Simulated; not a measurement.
# Band-structure calculation of AcS₂

- system: AcS₂ (slab, 6 atoms in the cell)
- method: DFT PBE+D3(BJ), scalar-relativistic, plane waves, PAW, no spin polarisation

It belongs to a series of runs on one base structure; here: bands of the relaxed slab. Figures and captions count atoms from 1; the log counts them from 0 in places.

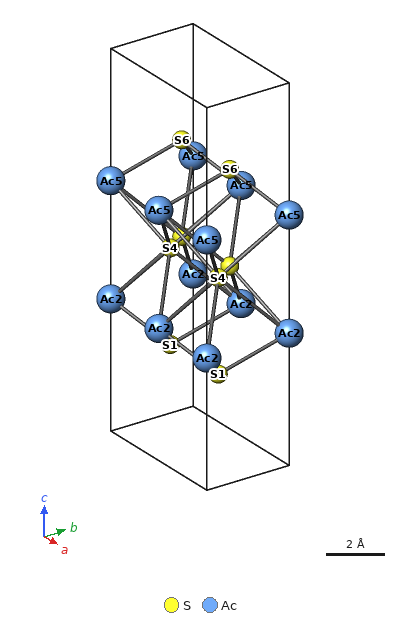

*The structure as given in the input (ball-and-stick view of the 2 × 1 repeat of the cell, with the vacuum cut short, seen slightly off an axis; atoms are numbered from 1 in the order of the input).*

### Input file
```yaml
crystal:
  lattice:
    - [4.5684803711, 0.0, 0.0]
    - [-2.2842401855, 3.9564200581, 0.0]
    - [0.0, 0.0, 22.1493651864]
  atoms:
    - { symbol: S, position: [0.6666666667, 0.3333333333, 0.3495455207] }
    - { symbol: Ac, position: [0.0, 0.0, 0.4046973274] }
    - { symbol: S, position: [0.3333333333, 0.6666666667, 0.494681113] }
    - { symbol: S, position: [0.6666666667, 0.3333333333, 0.5053189201] }
    - { symbol: Ac, position: [0.0, 0.0, 0.5953026594] }
    - { symbol: S, position: [0.3333333333, 0.6666666667, 0.6504544594] }
basis:
  ecutwfc: 600
  ecutrho_ratio: 5
kpoints:
  mp_grid: { grid: [9, 9, 1] }
  band_path:
    path:
      - [0.5, 0, 0]
      - [0, 0, 0]
      - [0.3333333333333, 0.3333333333333, 0]
      - [0.5, 0, 0]
    npoints: 12
hamiltonian:
  xc: pbe
  dispersion: d3bj
scf:
  occupations: { method: gaussian, width: 0.1 }
  n_extra_bands: 28
output:
  forces: true
  eigenvalues: true
  hubbard: { sites: [{ species: Ac, l: f }] }
  populations: true
  fatbands: true
efield:
  axis: 3
  dipole_correction: true
  ramp_width: 0.04
```

Command:
```bash
dft run input.yaml --threads 2 --pin off --max-ram 5632MiB --backend cpu --events-out ev --progress --plain --runs-dir out
```

### The program's output
```
Ac: projections on atomic orbitals take those of the free atom [Xe 4f14] 5d10 5f0 6s2 6p6 6d1 7s2, of charge +0.00 (hamiltonian.pseudopotentials.projection_atoms); the dataset's partial waves leave at most 8.6e-6 of an orbital's norm unspanned inside its sphere
scf.n_extra_bands = 28 over 33 filled bands (N_el = 66.0): the run solves 61 bands
Engine: dft, aarch64-unknown-linux-gnu
Pseudopotentials: kind: paw
Pseudopotential: S, paw, valence charge 6, recommended cutoff 420 eV (normal), S.paw
Pseudopotential: Ac, paw, valence charge 21, recommended cutoff 590 eV (normal), Ac.paw
Functional definition: PBE
  parameter kappa = 0.804
  parameter beta = 0.06672455060314922
  exchange = pbe_x(kappa = kappa, mu = beta*pi^2/3)
  correlation = pbe_c(beta = beta)
Crystal: 6 atoms, lattice volume = 400.346 Å³
Basis set: ecut = 600 eV, 13307 PW (Γ), exchange–correlation on 90×90×400 points (8 copies of the dense FFT grid, shifted against one another)
Bands: 61, of which v1, the nominal top of the filled ones, is band 33 counted from 1 (32 counted from 0)
Symmetry: 6 space group operations
k-points: 12 of 81 (time reversal used)
Non-local potential: S, projectors of the file, l = 0: 2, l = 1: 2, l = 2: 2
Non-local potential: Ac, projectors of the file, l = 0: 3, l = 1: 3, l = 2: 3, l = 3: 3
PAW form: soft (Blöchl's): semilocal exchange-correlation on the pseudo side does not see the compensation charge
PAW one-centre angular grid: S, 110 points (default); XC on 64 Gauss nodes
PAW one-centre angular grid: Ac, 590 points (default); XC on 64 Gauss nodes
Initial density: superposition of atomic densities (neutral atoms: chi_scale 0, normalization atom)
Initial wavefunctions: pseudopotential atomic-orbital guess
Functional: x = pbe(κ = 0.804, μ = 0.2195149727645171), c = pbe(β = 0.06672455060314922)
SCF iter   1: F=—  HF=-35690.618301 eV  |F-HF|=—  |Δ(HF+E_count)|=         —  Δρ=2.54e-2  dr2=6.35e0  ethr=3.10e-3  p=0.000 e·Å  D=1.24e-12 V/Å  ΔV_dip=-0.00 eV  dr2_dipole=9.87e-8  V_vac-E_F(+/−)=7.01/7.01 eV  ⟨swp⟩=9.3  Hψ=4467  notcnv=0  defer=202
efield: sawtooth ramp at fractional position 0.9800 (placed from the atoms, in the widest stretch of the axis that holds none; the zero of the levels goes with the place), width 0.0400; the density the first Hamiltonian is built on has a dipole p = 0.000 e·Å; the dipole correction subtracts the counter field D = 1.24e-12 V/Å, which shifts the + side's vacuum level by -0.00 eV against the − side's; the planar-averaged density in the ramp window peaks in size at 1.1e-6 e/Å³
preconditioner: auto → LDOS  [metal: Δε(μ)=0.056 eV  Ē_g=13.449 eV  σ=0.100 eV  W_gap=0.31  n_scr=68 (ndim 8)  ℏωp=12.0 eV  f_vac=0.547  D(μ)=2.96/eV (n_scr^D=8)  β→1.0]
SCF iter   2: F=—  HF=-35690.865085 eV  |F-HF|=—  |Δ(HF+E_count)|=   2.47e-1  Δρ=3.13e-2  dr2=1.02e1  ethr=3.10e-3  p=-0.000 e·Å  D=-9.22e-5 V/Å  ΔV_dip=0.00 eV  dr2_dipole=2.64e-5  V_vac-E_F(+/−)=5.18/5.18 eV  ⟨swp⟩=4.9  Hψ=1404  notcnv=0  defer=265
SCF iter   3: F=—  HF=-35688.921011 eV  |F-HF|=—  |Δ(HF+E_count)|=    1.94e0  Δρ=3.51e-3  dr2=1.30e-1  ethr=3.10e-3  p=-0.000 e·Å  D=-4.48e-5 V/Å  ΔV_dip=0.00 eV  dr2_dipole=4.54e-8  V_vac-E_F(+/−)=6.25/6.25 eV  ⟨swp⟩=3.0  Hψ=1147  notcnv=0  defer=261
SCF iter   4: F=—  HF=-35688.919161 eV  |F-HF|=—  |Δ(HF+E_count)|=   1.85e-3  Δρ=1.17e-3  dr2=1.09e-2  ethr=1.97e-4  p=0.000 e·Å  D=8.94e-6 V/Å  ΔV_dip=-0.00 eV  dr2_dipole=3.15e-10  V_vac-E_F(+/−)=6.34/6.34 eV  ⟨swp⟩=2.0  Hψ=981  notcnv=0  defer=263
SCF iter   5: F=—  HF=-35688.917073 eV  |F-HF|=—  |Δ(HF+E_count)|=   2.09e-3  Δρ=3.69e-4  dr2=8.27e-4  ethr=1.66e-5  p=-0.000 e·Å  D=-9.38e-6 V/Å  ΔV_dip=0.00 eV  dr2_dipole=4.90e-9  V_vac-E_F(+/−)=6.26/6.26 eV  ⟨swp⟩=2.5  Hψ=770  notcnv=0  defer=263
SCF iter   6: F=—  HF=-35688.916942 eV  |F-HF|=—  |Δ(HF+E_count)|=   1.31e-4  Δρ=1.28e-4  dr2=1.39e-4  ethr=1.25e-6  p=-0.000 e·Å  D=-1.91e-6 V/Å  ΔV_dip=0.00 eV  dr2_dipole=5.66e-10  V_vac-E_F(+/−)=6.28/6.28 eV  ⟨swp⟩=2.0  Hψ=667  notcnv=0  defer=263
SCF iter   7: F=—  HF=-35688.916963 eV  |F-HF|=—  |Δ(HF+E_count)|=   2.10e-5  Δρ=4.80e-5  dr2=3.07e-5  ethr=2.10e-7  p=-0.000 e·Å  D=-3.18e-6 V/Å  ΔV_dip=0.00 eV  dr2_dipole=7.75e-10  V_vac-E_F(+/−)=6.27/6.27 eV  ⟨swp⟩=2.5  Hψ=671  notcnv=0  defer=263
SCF iter   8: F=—  HF=-35688.917102 eV  |F-HF|=—  |Δ(HF+E_count)|=   1.39e-4  Δρ=1.81e-5  dr2=6.41e-6  ethr=4.65e-8  p=-0.000 e·Å  D=-1.32e-6 V/Å  ΔV_dip=0.00 eV  dr2_dipole=2.09e-10  V_vac-E_F(+/−)=6.27/6.27 eV  ⟨swp⟩=1.9  Hψ=559  notcnv=0  defer=263
SCF iter   9: F=—  HF=-35688.917102 eV  |F-HF|=—  |Δ(HF+E_count)|=   6.35e-7  Δρ=5.28e-6  dr2=7.17e-7  ethr=9.72e-9  p=-0.000 e·Å  D=-1.28e-6 V/Å  ΔV_dip=0.00 eV  dr2_dipole=1.28e-10  V_vac-E_F(+/−)=6.27/6.27 eV  ⟨swp⟩=2.1  Hψ=532  notcnv=0  defer=263
SCF iter  10: F=-35688.917102 eV  HF=-35688.917102 eV  |F-HF|=3.38e-9  |Δ(HF+E_count)|=   7.28e-8  Δρ=1.28e-6  dr2=8.19e-9  ethr=1.52e-10  p=0.000 e·Å  D=2.33e-8 V/Å  ΔV_dip=-0.00 eV  dr2_dipole=2.23e-12  V_vac-E_F(+/−)=6.27/6.27 eV  ⟨swp⟩=20.5  Hψ=6413  notcnv=0
SCF 1 converged in 10 iterations: F = -35688.917102 eV  dr2 = 8.19e-9
  greatest PAW one-centre occupation: 0.994 electrons in one spin orbital (limit 2), on the Ac atom at site 1 (counted from 0), in its partial waves of l = 2
```

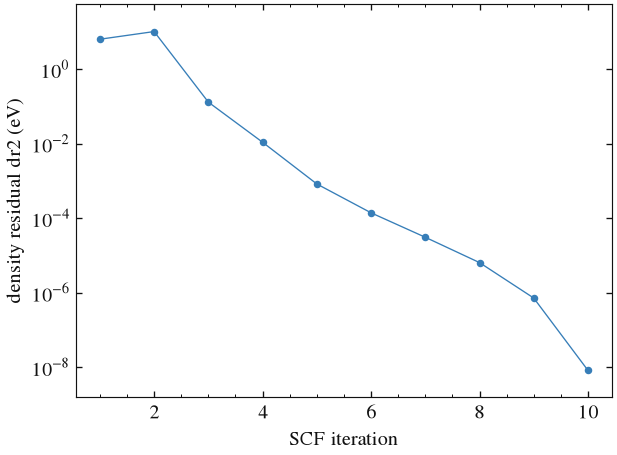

*Convergence of the self-consistent field: density residual dr2 against the SCF iteration.*

The residual falls almost steadily, with no more than small rises.

```
NSCF: frozen V_eff on 37 k-points
efield: sawtooth ramp at fractional position 0.9800 (kept from the solve that this one continues, or follows in the run), width 0.0400; the density the first Hamiltonian is built on has a dipole p = 0.000 e·Å; the dipole correction subtracts the counter field D = 2.33e-8 V/Å, which shifts the + side's vacuum level by -0.00 eV against the − side's; the planar-averaged density in the ramp window peaks in size at 1.1e-6 e/Å³
SCF converged after 10 iterations
Free energy (F): -35688.917102 eV
Harris-Foulkes:  -35688.917102 eV  (|F-HF|=3.38e-9)
Internal energy: -35688.900303 eV  (E = F + TS)
E sigma→0 (E₀):  -35688.908702 eV
Entropy (-TS):   -0.016799 eV (-2.800 meV/atom)
Fermi energy:    -0.047576 eV
Dipole field:    D = 0.000001 V/Å  (p = 0.000003 e·Å, saw-weighted, corrected)
Work function:   Φ+ = 6.2727 eV   Φ− = 6.2727 eV
Levels:          The Fermi level and band energies are counted from a zero that moves with the ramp; work functions are not
--- Per-component energies (eV) ---
  E_band       = -1911.097755
  E_kinetic    = 1218.211185
  E_local      = -41008.045706  (includes V_loc(G=0)·N_el)
  E_nonlocal   = 1376.361410
  E_hartree    = 19095.589338
  E_xc         = -1624.829908
  E_vxc        = -795.215615  (∫ρ·V_xc dr)
  E_paw        = -25702.902388  (= ΣΔE_a)
  E_vpaw       = -893.585065  (= ΣTr[D̂ρ^β])
  E_aug_tail   = 0.001318  (compensation charges beyond the density's cutoff)
  E_efield     = 0.000000  (sawtooth field / dipole correction)
  E_vefield    = -0.000000  (∫n·V_field dr)
  E_ewald      = 10959.719160
  E_disp       = -3.004712  (pairwise vdW)
  E_smearing   = -0.016799  (= −TS)
  E_closure    = 0.000000  (closes the sum)
  Σ components = -35688.917102   (vs F -35688.917102, Δ=0.00e0)
--- Forces (eV/Å), atoms counted from 1 ---
  atom   1  S     -0.00000000    -0.00000000    -0.00213313
  atom   2  Ac    -0.00000000    -0.00000000     0.00271854
  atom   3  S      0.00000000     0.00000000    -0.00039649
  atom   4  S     -0.00000000     0.00000000     0.00038421
  atom   5  Ac     0.00000000     0.00000000    -0.00270787
  atom   6  S      0.00000000     0.00000000     0.00214530
  max |Σ_I F_I| component: 1.06e-5 eV/Å
--- Band table (eV; the first three rows and the last of 12) ---
  k-point 0: bands = ["-73.5171", "-73.5170", "-73.5069", "-73.5069", "-73.5069", "-73.5069", "-73.4850", "-73.4850", "-73.4850", "-73.4850", "-34.2965", "-34.2878", "-15.1067", "-14.2176", "-13.9475", "-13.9475", "-13.9113", "-13.9113", "-13.3031", "-10.5550", "-10.4152", "-10.0879", "-4.4274", "-4.4274", "-4.0460", "-1.8430", "-1.8430", "-1.5711", "-1.4625", "-1.4625", "-0.8997", "-0.8744", "-0.8744", "-0.7777", "2.6492", "3.3074", "3.3074", "3.5237", "3.9703", "4.0538", "4.0538", "5.1154", "5.5006", "5.5006", "5.5610", "5.7866", "5.7866", "5.9605", "6.0844", "6.4107", "6.4107", "6.5105", "6.5105", "6.6764", "6.7517", "6.7626", "6.8640", "7.4800", "7.4800", "7.4824", "7.6273"]
  k-point 1: bands = ["-73.5171", "-73.5170", "-73.5069", "-73.5069", "-73.5069", "-73.5069", "-73.4850", "-73.4850", "-73.4850", "-73.4850", "-34.2950", "-34.2863", "-15.0530", "-14.2166", "-14.1142", "-13.9825", "-13.9609", "-13.9231", "-13.1615", "-10.4871", "-10.3978", "-10.2775", "-4.5028", "-4.2996", "-3.9460", "-1.8848", "-1.7719", "-1.5824", "-1.4851", "-1.4441", "-0.9052", "-0.8518", "-0.7141", "-0.6279", "2.7893", "3.2333", "3.2471", "3.6668", "3.8684", "4.1860", "4.5887", "4.9892", "5.3210", "5.4720", "5.6919", "5.9611", "6.0152", "6.0559", "6.2014", "6.2874", "6.3789", "6.3964", "6.4501", "6.7224", "6.7298", "6.7346", "6.9377", "7.2348", "7.4524", "7.5059", "7.5162"]
  k-point 2: bands = ["-73.5171", "-73.5170", "-73.5069", "-73.5069", "-73.5069", "-73.5069", "-73.4850", "-73.4850", "-73.4850", "-73.4850", "-34.2912", "-34.2826", "-14.9187", "-14.3760", "-14.2798", "-14.0719", "-13.9942", "-13.9525", "-12.9583", "-10.8018", "-10.3398", "-10.2786", "-4.6770", "-4.1195", "-3.5813", "-2.0511", "-1.6671", "-1.5710", "-1.4612", "-1.3385", "-0.9579", "-0.6429", "-0.5199", "-0.0784", "2.9581", "3.2271", "3.2677", "3.9155", "4.3144", "4.4046", "4.6576", "5.2579", "5.5758", "5.6349", "5.7141", "6.0270", "6.0909", "6.1678", "6.1950", "6.2898", "6.4273", "6.4493", "6.4969", "6.5826", "6.6952", "6.7675", "6.8452", "7.2175", "7.3010", "7.3518", "7.5631"]
  k-point 11: bands = ["-73.5171", "-73.5170", "-73.5069", "-73.5069", "-73.5069", "-73.5069", "-73.4850", "-73.4850", "-73.4850", "-73.4850", "-34.2819", "-34.2737", "-14.6306", "-14.6305", "-14.2954", "-14.2954", "-14.2855", "-14.0081", "-12.2554", "-12.2554", "-10.0598", "-10.0598", "-5.3892", "-2.9178", "-2.9178", "-1.7620", "-1.7620", "-1.4416", "-1.2547", "-1.1852", "-1.1852", "-0.3927", "-0.3927", "2.0612", "2.3746", "3.2019", "3.2019", "4.2054", "5.0430", "5.0700", "5.0700", "5.6377", "5.7574", "5.7574", "5.8886", "5.8886", "6.0342", "6.3043", "6.3043", "6.3459", "6.3700", "6.3700", "6.4832", "6.5903", "6.7168", "7.0186", "7.0186", "7.1851", "7.1852", "7.3338", "8.3642"]
--- Löwdin populations: 6 sites ---
  site symbol       q [e]
     0      S      6.2192
     1     Ac     20.6780
     2      S      6.0163
     3      S      6.0163
     4     Ac     20.6780
     5      S      6.2192
  spilling = 0.002623 (of n_electrons = 66.000000)
--- Occupation matrices: 2 shells (Löwdin-built; ε = 2.00e-2, provisional) ---
  Ac1 f_5F: site group C3v (3m)
  Ac1 f_5F -      Tr n = 0.2571  λ = 0.016 0.032 0.032 0.034 0.046 0.046 0.051  [7× z3 0.14 E(0.57)]
  Ac4 f_5F: site group C3v (3m)
  Ac4 f_5F -      Tr n = 0.2571  λ = 0.016 0.032 0.032 0.034 0.046 0.046 0.051  [7× z3 0.14 E(0.57)]
  Tr n, λ and their labels are of the run-group-symmetrised matrices; stabiliser: 24 of 24 elements of G0×{1,Θ} (closed), max defect 1.5e-7 at τ = 4.2e-3
```

### File populations.tsv
```
# site	symbol	l	j	q
# orbitals = lowdin
# n_electrons = 66.000000
# spilling = 0.002623
# projection_atom_Ac: [Xe 4f14] 5d10 5f0 6s2 6p6 6d1 7s2
0	S	0_3S	-	1.644473
0	S	1_3P	-	4.574697
1	Ac	0_6S	-	1.963393
1	Ac	0_7S	-	0.429774
1	Ac	1_6P	-	5.961417
1	Ac	2_5D	-	9.999953
1	Ac	2_6D	-	1.809212
1	Ac	3_5F	-	0.514247
2	S	0_3S	-	1.768225
2	S	1_3P	-	4.248055
3	S	0_3S	-	1.768225
3	S	1_3P	-	4.248053
4	Ac	0_6S	-	1.963393
4	Ac	0_7S	-	0.429774
4	Ac	1_6P	-	5.961416
4	Ac	2_5D	-	9.999953
4	Ac	2_6D	-	1.809210
4	Ac	3_5F	-	0.514247
5	S	0_3S	-	1.644472
5	S	1_3P	-	4.574697
```

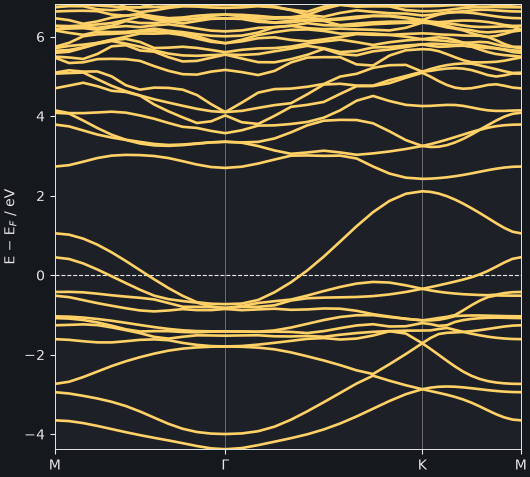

*Band structure along M–Γ–K–M, with energies from the Fermi level.*

Bands cross the Fermi level: a metal at this level of theory.

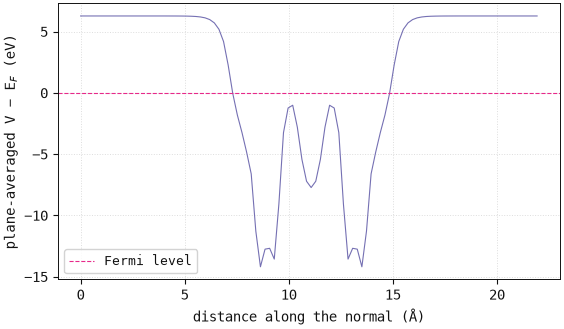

*Plane average of the electrostatic potential energy of an electron across the cell, from the Fermi level.*

The vacuum level lies 6.27 eV above the Fermi level.

### Results in brief

| quantity | value |
| --- | --- |
| outcome | converged |
| electrons treated | 66 |
| free energy | −35688.9171 eV |
| work function, top face | 6.27 eV |
| work function, bottom face | 6.27 eV |
| Fermi energy | −0.048 eV |
| gap on the k-point mesh | none (metallic) |
| work function (upper face) | 6.27 eV |
| largest force (length of the vector) | 0.003 eV/Å |
| hardware | 2 threads of Arm Neoverse V1, 24 GiB of memory available, shared host |
| wall time | 2.3 min (CPU time 4.6 min) |
| peak memory | 1.9 GiB |

Spin–orbit coupling is left out, which matters for Ac.
